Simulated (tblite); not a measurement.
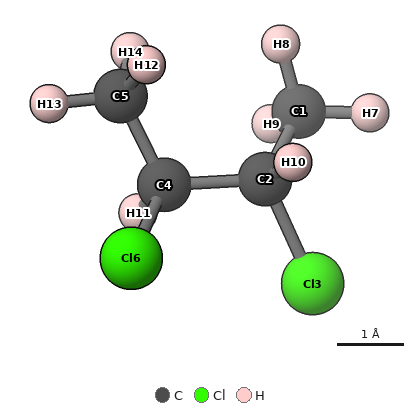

Fig. 1: The structure as given in the input (ball-and-stick view, seen at a tilt; atoms are numbered from 1 in the order of the input). Bond lengths as drawn: C–C 1.53 to 1.54 Å, C–Cl 1.80 to 1.81 Å and C–H 1.09 to 1.11 Å.

# C$_{4}$H$_{8}$Cl$_{2}$: geometry relaxation

- system: C$_{4}$H$_{8}$Cl$_{2}$
- method: GFN2-xTB geometry optimisation, gas phase (tblite 0.8.0)

Input file:
```
{"job": {"xc": "GFN2-xTB", "basis": "xTB", "kind": "relax"}, "charge": 0, "multiplicity": 1}
C      1.593700     0.387800     0.151500
C      0.614000    -0.779700     0.014100
Cl     1.336400    -1.945300    -1.156800
C     -0.801300    -0.357100    -0.419600
C     -1.413100     0.713300     0.485800
Cl    -1.918600    -1.780900    -0.391200
H      2.599100     0.047200     0.381200
H      1.293100     1.066700     0.967900
H      1.635600     0.970900    -0.772600
H      0.575600    -1.314200     0.987400
H     -0.790500    -0.003500    -1.446800
H     -1.417100     0.409200     1.532900
H     -2.451500     0.929200     0.195400
H     -0.856000     1.655700     0.392400
```

The first line tells a small driver script what to run in tblite; the rest is the geometry in Å.

Machine: 1 CPU thread, shared host.

Command:
```bash
OMP_NUM_THREADS=1 python <driver script> task.json out
```

Output:
```
step      E/eV     max force
  0    -591.87960    0.658
  1    -591.90184    0.327
  2    -591.91185    0.282
  3    -591.92137    0.211
  4    -591.92784    0.176
  5    -591.93162    0.132
  6    -591.93405    0.136
  7    -591.93579    0.095
  8    -591.93690    0.079
  9    -591.93752    0.049
 10    -591.93784    0.037
 11    -591.93784    0.037
 12    -591.93795    0.026
 13    -591.93810    0.022
 14    -591.93817    0.025
 15    -591.93827    0.022
 16    -591.93837    0.026
 17    -591.93847    0.024
 18    -591.93855    0.026
 19    -591.93861    0.025
 20    -591.93870    0.024
 21    -591.93881    0.026
 22    -591.93894    0.026
 23    -591.93905    0.024
 24    -591.93913    0.025
 25    -591.93921    0.022
 26    -591.93928    0.019
 27    -591.93932    0.015
 28    -591.93935    0.012
 29    -591.93937    0.012
 30    -591.93939    0.013
 31    -591.93941    0.013
 32    -591.93943    0.009
 33    -591.93944    0.009
 34    -591.93945    0.008
 35    -591.93945    0.008
 36    -591.93946    0.006
 37    -591.93947    0.006
 38    -591.93947    0.008
 39    -591.93948    0.007
 40    -591.93949    0.006
 41    -591.93950    0.006
 42    -591.93950    0.006
 43    -591.93951    0.005
 44    -591.93951    0.004
 45    -591.93951    0.004
```

Trajectory as extended XYZ (Å, eV, eV/Å), 12 frames, from step=0 to step=45:
```
14
Properties=species:S:1:pos:R:3:forces:R:3 step=0 energy=-591.87960
C     1.5937    0.3878    0.1515   -0.3200   0.5670   0.0950
C     0.6140   -0.7797    0.0141    0.1350  -0.0220   0.6110
Cl    1.3364   -1.9453   -1.1568   -0.3010   0.1350   0.0730
C    -0.8013   -0.3571   -0.4196    0.0280  -0.0050   0.4000
C    -1.4131    0.7133    0.4858   -0.0380   0.3900  -0.0690
Cl   -1.9186   -1.7809   -0.3912    0.3390   0.1390  -0.0270
H     2.5991    0.0472    0.3812   -0.0720  -0.2090  -0.0620
H     1.2931    1.0667    0.9679    0.0180  -0.3580  -0.3300
H     1.6356    0.9709   -0.7726   -0.0260  -0.1390   0.1090
H     0.5756   -1.3142    0.9874   -0.1270   0.1420  -0.4850
H    -0.7905   -0.0035   -1.4468    0.0420  -0.0210  -0.1970
H    -1.4171    0.4092    1.5329    0.0690  -0.0610  -0.1510
H    -2.4515    0.9292    0.1954    0.3660  -0.2310   0.0070
H    -0.8560    1.6557    0.3924   -0.1140  -0.3260   0.0260
14
Properties=species:S:1:pos:R:3:forces:R:3 step=4 energy=-591.92784
C     1.5846    0.4022    0.1528    0.0060  -0.0430  -0.0010
C     0.6157   -0.7608    0.0359   -0.1010  -0.0760  -0.0980
Cl    1.3002   -1.9281   -1.1478   -0.1130   0.0080  -0.0650
C    -0.7911   -0.3457   -0.4041    0.0390   0.0290  -0.1150
C    -1.4075    0.7210    0.4858    0.0430  -0.0350  -0.0090
Cl   -1.8813   -1.7714   -0.3909    0.0950  -0.0960   0.0410
H     2.5806    0.0304    0.3724    0.0400  -0.0570  -0.0010
H     1.2841    1.0557    0.9609   -0.0410   0.1310   0.1100
H     1.6292    0.9647   -0.7736   -0.0420   0.0430  -0.0710
H     0.5622   -1.3149    0.9719   -0.0450  -0.0050   0.1560
H    -0.7808   -0.0122   -1.4457    0.0930   0.0330   0.0130
H    -1.4095    0.4036    1.5225    0.0400  -0.0440   0.1030
H    -2.4330    0.9087    0.1886   -0.0880  -0.0290  -0.0690
H    -0.8542    1.6465    0.3930    0.0740   0.1400   0.0070
14
Properties=species:S:1:pos:R:3:forces:R:3 step=8 energy=-591.93690
C     1.5809    0.4032    0.1550   -0.0030  -0.0140   0.0080
C     0.6099   -0.7623    0.0385    0.0240   0.0250   0.0340
Cl    1.2732   -1.9243   -1.1567   -0.0200  -0.0300  -0.0320
C    -0.7863   -0.3403   -0.4080   -0.0030  -0.0080   0.0180
C    -1.4029    0.7236    0.4861   -0.0120  -0.0040  -0.0170
Cl   -1.8564   -1.7824   -0.3856    0.0110  -0.0240  -0.0020
H     2.5762    0.0200    0.3688   -0.0180   0.0400   0.0020
H     1.2798    1.0640    0.9660    0.0490  -0.0350  -0.0510
H     1.6205    0.9653   -0.7770   -0.0240  -0.0280   0.0610
H     0.5507   -1.3118    0.9829   -0.0120   0.0390  -0.0130
H    -0.7640   -0.0076   -1.4488    0.0250   0.0280   0.0020
H    -1.4008    0.3982    1.5253    0.0130   0.0280  -0.0560
H    -2.4321    0.8980    0.1798    0.0290   0.0180   0.0310
H    -0.8493    1.6560    0.3954   -0.0590  -0.0350   0.0150
14
Properties=species:S:1:pos:R:3:forces:R:3 step=12 energy=-591.93795
C     1.5805    0.4016    0.1557    0.0070  -0.0080  -0.0030
C     0.6100   -0.7622    0.0397    0.0000   0.0020  -0.0030
Cl    1.2683   -1.9262   -1.1604   -0.0190  -0.0020   0.0160
C    -0.7859   -0.3404   -0.4084    0.0090   0.0000   0.0030
C    -1.4031    0.7232    0.4849   -0.0060  -0.0120  -0.0130
Cl   -1.8526   -1.7862   -0.3851    0.0150   0.0090  -0.0130
H     2.5758    0.0215    0.3689    0.0170   0.0120   0.0020
H     1.2826    1.0639    0.9644    0.0170  -0.0150   0.0010
H     1.6176    0.9641   -0.7742   -0.0120  -0.0040   0.0010
H     0.5486   -1.3087    0.9849   -0.0010   0.0070  -0.0090
H    -0.7598   -0.0047   -1.4490    0.0060   0.0000   0.0180
H    -1.3988    0.3992    1.5230    0.0030   0.0050  -0.0100
H    -2.4315    0.8984    0.1806   -0.0110   0.0110   0.0150
H    -0.8524    1.6562    0.3966   -0.0250  -0.0060  -0.0060
14
Properties=species:S:1:pos:R:3:forces:R:3 step=16 energy=-591.93837
C     1.5829    0.4004    0.1552    0.0020   0.0000   0.0010
C     0.6110   -0.7618    0.0403   -0.0090   0.0000   0.0030
Cl    1.2640   -1.9285   -1.1579    0.0010  -0.0150  -0.0060
C    -0.7852   -0.3400   -0.4078    0.0010   0.0150  -0.0110
C    -1.4055    0.7224    0.4838    0.0000   0.0050   0.0060
Cl   -1.8496   -1.7856   -0.3888   -0.0030  -0.0140  -0.0080
H     2.5800    0.0241    0.3684    0.0040  -0.0060  -0.0180
H     1.2867    1.0606    0.9655    0.0010   0.0080   0.0120
H     1.6150    0.9633   -0.7743    0.0040   0.0040  -0.0020
H     0.5482   -1.3076    0.9846    0.0010  -0.0050   0.0250
H    -0.7577   -0.0035   -1.4473    0.0080   0.0090  -0.0090
H    -1.3980    0.3997    1.5216   -0.0010  -0.0030   0.0170
H    -2.4346    0.8998    0.1838   -0.0130  -0.0180  -0.0030
H    -0.8578    1.6561    0.3945    0.0050   0.0200  -0.0060
14
Properties=species:S:1:pos:R:3:forces:R:3 step=20 energy=-591.93870
C     1.5849    0.3996    0.1553   -0.0080   0.0010  -0.0010
C     0.6106   -0.7619    0.0423    0.0060   0.0000   0.0040
Cl    1.2599   -1.9334   -1.1558   -0.0010   0.0090   0.0180
C    -0.7846   -0.3375   -0.4086    0.0010  -0.0110   0.0110
C    -1.4078    0.7233    0.4843    0.0040  -0.0040  -0.0030
Cl   -1.8470   -1.7870   -0.3945    0.0030   0.0190  -0.0080
H     2.5840    0.0247    0.3631   -0.0140  -0.0140  -0.0130
H     1.2912    1.0589    0.9682    0.0070  -0.0050  -0.0090
H     1.6137    0.9636   -0.7740   -0.0010   0.0030   0.0090
H     0.5478   -1.3067    0.9886   -0.0040   0.0130  -0.0110
H    -0.7540    0.0001   -1.4480    0.0020   0.0050   0.0090
H    -1.3975    0.4002    1.5229    0.0040   0.0120  -0.0120
H    -2.4391    0.8962    0.1863    0.0150  -0.0180   0.0010
H    -0.8628    1.6594    0.3916   -0.0140  -0.0100   0.0070
14
Properties=species:S:1:pos:R:3:forces:R:3 step=24 energy=-591.93913
C     1.5861    0.3981    0.1545    0.0110   0.0070  -0.0090
C     0.6102   -0.7614    0.0456    0.0030   0.0070  -0.0010
Cl    1.2545   -1.9388   -1.1475    0.0200  -0.0050   0.0020
C    -0.7824   -0.3354   -0.4082    0.0000   0.0040  -0.0020
C    -1.4096    0.7226    0.4842   -0.0060  -0.0030   0.0070
Cl   -1.8432   -1.7843   -0.4055   -0.0200   0.0010  -0.0020
H     2.5858    0.0202    0.3505    0.0030  -0.0140   0.0140
H     1.2997    1.0560    0.9708    0.0060  -0.0040   0.0040
H     1.6113    0.9657   -0.7720   -0.0170   0.0080  -0.0160
H     0.5459   -1.3021    0.9935   -0.0070   0.0040   0.0040
H    -0.7474    0.0072   -1.4458    0.0030   0.0020   0.0000
H    -1.3954    0.4042    1.5234    0.0120  -0.0080   0.0130
H    -2.4428    0.8842    0.1893   -0.0080   0.0020  -0.0100
H    -0.8734    1.6632    0.3891   -0.0020  -0.0020  -0.0030
14
Properties=species:S:1:pos:R:3:forces:R:3 step=28 energy=-591.93935
C     1.5879    0.3983    0.1529   -0.0060  -0.0060   0.0020
C     0.6104   -0.7604    0.0468   -0.0040  -0.0050  -0.0020
Cl    1.2558   -1.9417   -1.1428    0.0100   0.0000   0.0060
C    -0.7816   -0.3341   -0.4082   -0.0040  -0.0010  -0.0040
C    -1.4112    0.7218    0.4852    0.0020   0.0000  -0.0010
Cl   -1.8447   -1.7822   -0.4110   -0.0040   0.0050  -0.0020
H     2.5867    0.0159    0.3465   -0.0010   0.0090  -0.0050
H     1.3051    1.0541    0.9722    0.0070   0.0020  -0.0020
H     1.6076    0.9678   -0.7733    0.0020  -0.0070   0.0050
H     0.5440   -1.2987    0.9961    0.0010   0.0040   0.0010
H    -0.7440    0.0109   -1.4448   -0.0030   0.0010  -0.0040
H    -1.3925    0.4048    1.5251   -0.0010  -0.0060  -0.0040
H    -2.4452    0.8787    0.1894    0.0010   0.0020   0.0090
H    -0.8789    1.6643    0.3876    0.0000   0.0000   0.0000
14
Properties=species:S:1:pos:R:3:forces:R:3 step=32 energy=-591.93943
C     1.5876    0.3975    0.1527    0.0030   0.0070   0.0010
C     0.6096   -0.7608    0.0471    0.0050   0.0050   0.0050
Cl    1.2589   -1.9430   -1.1393   -0.0020  -0.0020   0.0050
C    -0.7819   -0.3338   -0.4094    0.0020  -0.0010   0.0000
C    -1.4115    0.7213    0.4853    0.0010   0.0000  -0.0020
Cl   -1.8467   -1.7803   -0.4138   -0.0010   0.0000  -0.0040
H     2.5871    0.0161    0.3439    0.0010  -0.0020  -0.0030
H     1.3085    1.0539    0.9726   -0.0060   0.0020   0.0010
H     1.6064    0.9672   -0.7731   -0.0010   0.0000  -0.0040
H     0.5431   -1.2966    0.9977   -0.0060  -0.0040  -0.0010
H    -0.7432    0.0127   -1.4455   -0.0020  -0.0020  -0.0020
H    -1.3913    0.4034    1.5249    0.0030  -0.0020  -0.0050
H    -2.4463    0.8772    0.1917    0.0010   0.0020   0.0050
H    -0.8808    1.6647    0.3870    0.0030  -0.0030   0.0040
14
Properties=species:S:1:pos:R:3:forces:R:3 step=36 energy=-591.93946
C     1.5878    0.3982    0.1527   -0.0030  -0.0030  -0.0020
C     0.6097   -0.7603    0.0479   -0.0050  -0.0020  -0.0030
Cl    1.2598   -1.9438   -1.1368   -0.0020  -0.0020   0.0020
C    -0.7817   -0.3336   -0.4101   -0.0010   0.0020  -0.0010
C    -1.4113    0.7210    0.4850    0.0010   0.0000   0.0030
Cl   -1.8476   -1.7795   -0.4158    0.0040  -0.0010  -0.0020
H     2.5875    0.0160    0.3423   -0.0010   0.0030   0.0020
H     1.3088    1.0544    0.9729    0.0000   0.0020  -0.0030
H     1.6057    0.9670   -0.7738   -0.0010   0.0020   0.0010
H     0.5416   -1.2963    0.9983   -0.0020   0.0030   0.0010
H    -0.7432    0.0129   -1.4462    0.0030  -0.0010   0.0000
H    -1.3901    0.4022    1.5242    0.0040  -0.0030   0.0040
H    -2.4466    0.8770    0.1935    0.0010   0.0010  -0.0020
H    -0.8809    1.6645    0.3875    0.0030   0.0000   0.0010
14
Properties=species:S:1:pos:R:3:forces:R:3 step=40 energy=-591.93949
C     1.5871    0.3983    0.1522   -0.0010   0.0030   0.0000
C     0.6087   -0.7602    0.0482    0.0050   0.0000   0.0020
Cl    1.2599   -1.9453   -1.1339   -0.0020  -0.0040  -0.0030
C    -0.7819   -0.3332   -0.4110    0.0000  -0.0040   0.0010
C    -1.4107    0.7207    0.4856    0.0010  -0.0010  -0.0010
Cl   -1.8473   -1.7793   -0.4184   -0.0010  -0.0020   0.0000
H     2.5871    0.0166    0.3414   -0.0040   0.0010   0.0020
H     1.3087    1.0553    0.9721    0.0000  -0.0030  -0.0020
H     1.6047    0.9674   -0.7741   -0.0020  -0.0020   0.0000
H     0.5393   -1.2951    0.9992    0.0000   0.0050   0.0000
H    -0.7424    0.0129   -1.4472    0.0010   0.0060   0.0000
H    -1.3879    0.4001    1.5244   -0.0020   0.0020  -0.0040
H    -2.4463    0.8772    0.1948    0.0050   0.0010   0.0030
H    -0.8796    1.6640    0.3886   -0.0020  -0.0040   0.0020
14
Properties=species:S:1:pos:R:3:forces:R:3 step=45 energy=-591.93951
C     1.5865    0.3987    0.1517    0.0000  -0.0010  -0.0010
C     0.6087   -0.7602    0.0483   -0.0010   0.0000   0.0000
Cl    1.2594   -1.9472   -1.1323    0.0000   0.0000   0.0020
C    -0.7817   -0.3334   -0.4118    0.0000   0.0020   0.0010
C    -1.4100    0.7200    0.4857   -0.0010   0.0010   0.0010
Cl   -1.8471   -1.7795   -0.4204    0.0000   0.0030  -0.0020
H     2.5864    0.0172    0.3413    0.0020   0.0010   0.0000
H     1.3083    1.0556    0.9716   -0.0030   0.0000  -0.0010
H     1.6035    0.9674   -0.7748    0.0010  -0.0010  -0.0010
H     0.5383   -1.2932    1.0002    0.0030  -0.0010   0.0000
H    -0.7415    0.0144   -1.4475    0.0000   0.0000   0.0010
H    -1.3869    0.3990    1.5242   -0.0010  -0.0020   0.0010
H    -2.4455    0.8775    0.1959   -0.0010  -0.0010  -0.0020
H    -0.8790    1.6633    0.3895    0.0020   0.0000  -0.0010
```

Key numbers:

- outcome: converged
- total energy: −591.9395 eV
- peak memory: 0.2 GiB

Timing: the GFN2-xTB geometry optimisation behind this (14 atoms in its input) took 0.24 s of wall time on one thread of Arm Neoverse V1. The machine was shared, so the time is rough.
